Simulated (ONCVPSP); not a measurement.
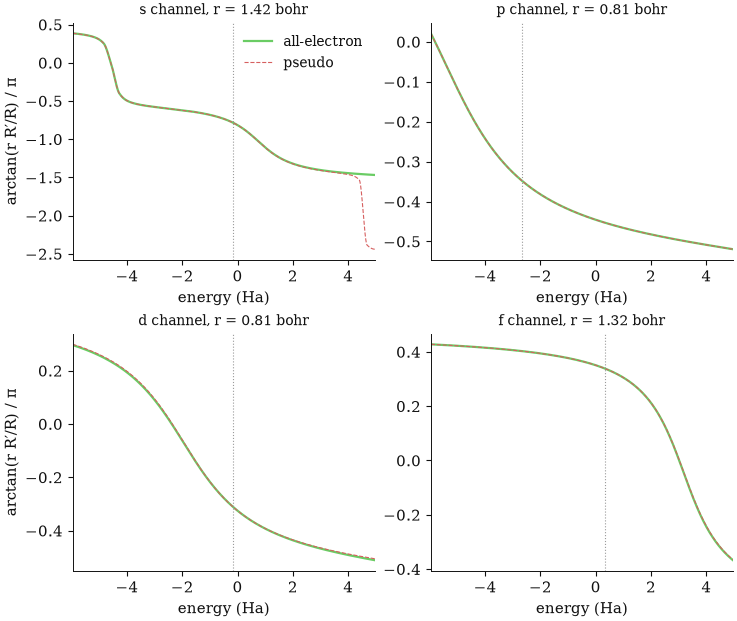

Unwrapped phase arctan(r R′/R) in units of π against energy, all-electron (solid) and pseudo (dashed); the pseudo phase is matched to the all-electron one at the reference energy. Here R(r) is the radial function. A near-vertical step is a level narrower than the spacing of the points behind the curves. The dotted line marks the reference energy of the channel.

```yaml
element: Cu
generator: ONCVPSP 4.0.1
type: optimised norm-conserving Vanderbilt (ONCV)
functional: revPBE
relativity: scalar-relativistic
frozen_core: [Ne]
valence_charge: 19
reference_configuration: 3s2 3p6 3d10 4s1
partial_waves: 3s+4s: rc 1.40 bohr, ncon 4, nbas 9, qcut 6.8 1/bohr, 2 projectors; 3p: rc 0.80 bohr, ncon 4, nbas 7, qcut 9.1 1/bohr, 3 projectors, debl 1 Ha; 3d: rc 0.80 bohr, ncon 4, nbas 9, qcut 19.4 1/bohr, local; f scattering state at 0.35 Ha: rc 1.30 bohr, ncon 3, nbas 7, qcut 9.2 1/bohr, 1 projector
local_potential: the d channel
core_correction: Teter function, fcfact 2.75, rcfact 1.45
```

In the p channel the program set the typed energies aside and used -2.650, 0.250, 1.250 Ha.

> Does the potential have spurious states?

Going away from the reference energies, the phases part by more than π/2 in: s at about 4.5 Ha (above its reference energy, pseudo phase lower, at the flagged ghost). Such a step is either a state that only one of the two atoms has or an ordinary level shifted in energy. The separate test gives: no bound ghost flagged; GHOST(+) flagged for s at 121.2 eV, f at 265.0 eV (flags above 300 eV left out).

> Give the range of good agreement (0.05 rad in phase) for each channel.

s: up to about 3.9 Ha; p: over the whole range drawn; d: over the whole range drawn; f: over the whole range drawn.

Cost: the ONCVPSP run behind this took 5 s of wall time on one thread (processor not recorded).
